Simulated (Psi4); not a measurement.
# Polarizability calculation of BH₃

BH₃, SMILES B, computed with B3LYP/aug-cc-pVDZ, RKS (Psi4 1.11).

The geometry comes from this level: PBE0-D4/def2-TZVP.

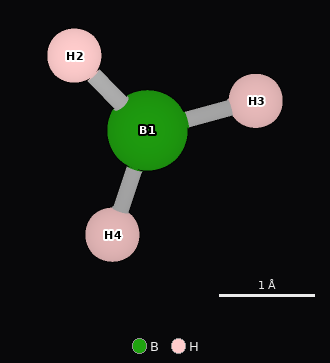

**Figure 1.** The structure (ball-and-stick view, seen at a tilt; atoms are numbered from 1 in the order of the input). Bond lengths as drawn: B–H 1.19 Å.

Input file (job.py):
```python
import psi4

psi4.set_memory('1600 MB')
psi4.set_num_threads(1)
psi4.core.set_output_file('run.log', False)

geom = psi4.geometry("""
0 1
B      0.013900    -0.015100    -0.005100
H      0.982200     0.381700     0.568800
H     -0.276200    -1.171800     0.043000
H     -0.664400     0.744900    -0.626900
symmetry c1
""")

psi4.set_options({
    'basis': 'aug-cc-pVDZ',
    'reference': 'rks',
    'puream': True,
    'scf_type': 'pk',
    'dft_radial_points': 15,
    'dft_spherical_points': 26,
})

e, wfn = psi4.properties("b3lyp", properties=['dipole_polarizabilities'], return_wfn=True)
print('E =', round(e, 9))
```

Hardware: 1 thread of AMD EPYC (Zen 3), 12 GiB of memory available, shared host.

Launch command:
```bash
python job.py
```

The program's output:
```
=> Loading Basis Set <=

    Name: AUG-CC-PVDZ
    Role: ORBITAL
    Keyword: BASIS

         ---------------------------------------------------------
                                   SCF
                              RKS Reference
                        1 Threads,   1525 MiB Core
         ---------------------------------------------------------

  ==> Geometry <==

    Molecular point group: c1
    Full point group: C1

    Geometry (in Angstrom), charge = 0, multiplicity = 1:

       Center              X                  Y                   Z               Mass
    ------------   -----------------  -----------------  -----------------  -----------------
         B            0.000007181934    -0.000007181934    -0.000014363868    11.009305360000
         H            0.968307181934     0.396792818066     0.573885636132     1.007825032230
         H           -0.290092818066    -1.156707181934     0.048085636132     1.007825032230
         H           -0.678292818066     0.759992818066    -0.621814363868     1.007825032230

  Running in c1 symmetry.

  Rotational constants: A =      7.82926  B =      7.82820  C =      3.91436 [cm^-1]
  Rotational constants: A = 234715.19328  B = 234683.61580  C = 117349.70254 [MHz]
  Nuclear repulsion =    7.418838234776623

  Charge       = 0
  Multiplicity = 1
  Electrons    = 8
  Nalpha       = 4
  Nbeta        = 4

  ==> Algorithm <==

  SCF Algorithm Type is PK.
  DIIS enabled.
  MOM disabled.
  Fractional occupation disabled.
  Guess Type is SAD.
  Energy threshold   = 1.00e-06
  Density threshold  = 1.00e-06
  Integral threshold = 1.00e-12

  ==> Primary Basis <==

  Basis Set: AUG-CC-PVDZ
    Blend: AUG-CC-PVDZ
    Number of shells: 24
    Number of basis functions: 50
    Number of Cartesian functions: 52
    Spherical Harmonics?: true
    Max angular momentum: 2

  ==> DFT Potential <==

   => LibXC <=

    Version 7.1.2

   => Composite Functional: B3LYP <=

    B3LYP Hyb-GGA Exchange-Correlation Functional

    Deriv               =              1
    GGA                 =           TRUE
    Meta                =          FALSE

    Exchange Hybrid     =           TRUE
    MP2 Hybrid          =          FALSE

   => Exchange Functionals <=

    0.0800   Slater exchange
    0.7200         Becke 88

   => Exact (HF) Exchange <=

    0.2000               HF

   => Correlation Functionals <=

    0.1900   Vosko, Wilk & Nusair (VWN5_RPA)
    0.8100   Lee, Yang & Parr

   => LibXC Density Thresholds  <==

    XC_HYB_GGA_XC_B3LYP:  1.00E-15

   => Molecular Quadrature <=

    Radial Scheme          =       TREUTLER
    Pruning Scheme         =           NONE
    Nuclear Scheme         =       TREUTLER

    Blocking Scheme        =         OCTREE
    BS radius alpha        =              1
    Pruning alpha          =              1
    Radial Points          =             15
    Spherical Points       =             26
    Total Points           =           1543
    Total Blocks           =             23
    Max Points             =            142
    Max Functions          =             50
    Weights Tolerance      =       1.00E-15

  ==> Integral Setup <==

  Using in-core PK algorithm.
   Calculation information:
      Number of atoms:                   4
      Number of AO shells:              24
      Number of primitives:             46
      Number of atomic orbitals:        52
      Number of basis functions:        50

      Integral cutoff                 1.00e-12
      Number of threads:                 1

  Performing in-core PK
  Using 1626900 doubles for integral storage.
  We computed 45150 shell quartets total.
  Whereas there are 45150 unique shell quartets.

  ==> DiskJK: Disk-Based J/K Matrices <==

    J tasked:                  Yes
    K tasked:                  Yes
    wK tasked:                  No
    Memory [MiB]:             1142
    Schwarz Cutoff:          1E-12

  Cached 100.0% of DFT collocation blocks in 0.002 [GiB].

  Minimum eigenvalue in the overlap matrix is 1.5422193998E-04.
  Reciprocal condition number of the overlap matrix is 2.2113593110E-05.
    Using symmetric orthogonalization.

  ==> Pre-Iterations <==

  SCF Guess: Superposition of Atomic Densities via on-the-fly atomic UHF (no occupation information).

   -------------------------
    Irrep   Nso     Nmo
   -------------------------
     A         50      50
   -------------------------
    Total      50      50
   -------------------------

  ==> Iterations <==

                        Total Energy        Delta E     RMS |[F,P]|

   @RKS iter SAD:   -26.04790413051110   -2.60479e+01   0.00000e+00
   @RKS iter   1:   -26.55805900187820   -5.10155e-01   5.32960e-03 ADIIS/DIIS
   @RKS iter   2:   -26.59308132296028   -3.50223e-02   3.49655e-03 ADIIS/DIIS
   @RKS iter   3:   -26.61759453062837   -2.45132e-02   1.55431e-04 ADIIS/DIIS
   @RKS iter   4:   -26.61763818241095   -4.36518e-05   7.41144e-06 DIIS
   @RKS iter   5:   -26.61763828146128   -9.90503e-08   6.56563e-07 DIIS
  Energy and wave function converged.

  ==> Post-Iterations <==

   Electrons on quadrature grid:
      Ntotal   =    8.0210846306 ; deviation = 2.108e-02

    Orbital Energies [Eh]
    ---------------------

    Doubly Occupied:

       1A     -6.782422     2A     -0.520654     3A     -0.359632
       4A     -0.356478

    Virtual:

       5A     -0.082122     6A      0.007240     7A      0.029718
       8A      0.030529     9A      0.048398    10A      0.067809
      11A      0.068847    12A      0.096910    13A      0.147161
      14A      0.155191    15A      0.157152    16A      0.170877
      17A      0.175435    18A      0.254948    19A      0.256440
      20A      0.293157    21A      0.349202    22A      0.355448
      23A      0.363744    24A      0.377597    25A      0.403244
      26A      0.410613    27A      0.411782    28A      0.426382
      29A      0.475356    30A      0.480722    31A      0.697496
      32A      0.699079    33A      0.736646    34A      0.868902
      35A      0.870093    36A      0.924554    37A      0.936199
      38A      0.956477    39A      1.218955    40A      1.393457
      41A      1.403615    42A      1.555969    43A      1.739905
      44A      1.862138    45A      1.883481    46A      2.104470
      47A      2.118939    48A      2.277805    49A      2.317395
      50A      2.327463

    Final Occupation by Irrep:
              A
    DOCC [     4 ]
    NA   [     4 ]
    NB   [     4 ]

  @RKS Final Energy:   -26.61763828146128

   => Energetics <=

    Nuclear Repulsion Energy =              7.4188382347766231
    One-Electron Energy =                 -49.0321023020860522
    Two-Electron Energy =                  19.1553691695798705
    DFT Exchange-Correlation Energy =      -4.1597433837317235
    Empirical Dispersion Energy =           0.0000000000000000
    VV10 Nonlocal Energy =                  0.0000000000000000
    Total Energy =                        -26.6176382814612822

Computation Completed

Properties will be evaluated at   0.000000,   0.000000,   0.000000 [a0]

Properties computed using the B3LYP density matrix

 Multipole Moments:

 ------------------------------------------------------------------------------------
     Multipole            Electronic (a.u.)      Nuclear  (a.u.)        Total (a.u.)
 ------------------------------------------------------------------------------------

 L = 1.  Multiply by 2.5417464519 to convert [e a0] to [Debye]
 Dipole X            :          0.0148408           -0.0000804            0.0147604
 Dipole Y            :          0.0003619            0.0000804            0.0004423
 Dipole Z            :          0.0096985            0.0001608            0.0098593
 Magnitude           :                                                    0.0177558

 ------------------------------------------------------------------------------------

         ---------------------------------------------------------
                       CPSCF Linear Response Solver
         ---------------------------------------------------------

   ==> Requested Responses <==

    Dipole polarizabilities

   ==> Coupled-Perturbed RKS Solver <==

    Maxiter             =         100
    Convergence         =   1.000E-06
    Number of equations =           3
   -----------------------------------------------------
     Iter   Residual RMS      Max RMS  Remain  Time [s]
   -----------------------------------------------------
    Guess      2.295e+00    2.357e+00       3         0
        1      4.748e-01    4.814e-01       3         0
        2      5.772e-02    6.607e-02       3         0
        3      6.781e-03    8.836e-03       3         0
        4      1.248e-03    1.706e-03       3         0
        5      2.105e-04    2.935e-04       3         0
        6      4.987e-05    6.404e-05       3         0
        7      3.730e-06    3.761e-06       3         0
        8      8.600e-07    8.649e-07       0         0
   -----------------------------------------------------

    Solver has converged.

   ==> Response Properties <==

    => Dipole polarizabilities <=

              X          Y          Z
    ----- ---------- ---------- ----------
      X     17.83820    0.39919    2.11018
      Y      0.39919   19.15068   -0.69139
      Z      2.11018   -0.69139   16.18807

	total time  =          1 seconds =       0.02 minutes
```

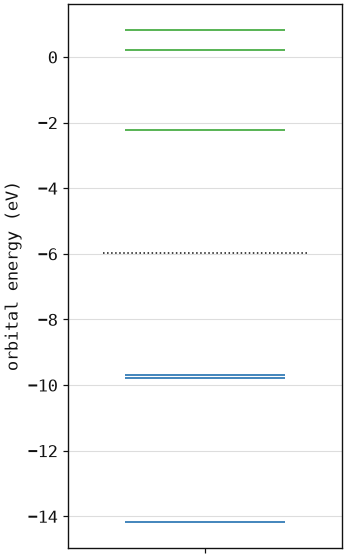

**Figure 2.** Orbital energies near the frontier; the dotted line parts filled from empty levels, and levels within 0.02 eV of each other stand side by side. Highest filled −9.70 eV, lowest empty −2.23 eV, 7.47 eV apart.

Results in brief:

| quantity | value |
| --- | --- |
| outcome | converged |
| total energy | −26.617638 hartree |
| basis functions | 50 |
| HOMO | −9.70 eV |
| LUMO | −2.23 eV |
| dipole moment | 0.05 D |
| wall time | 3.3 s |
| peak memory | 0.22 GiB |

Notes:

These settings are looser than, or depart from, a standard set-up, so the numbers are not reference values for this system.
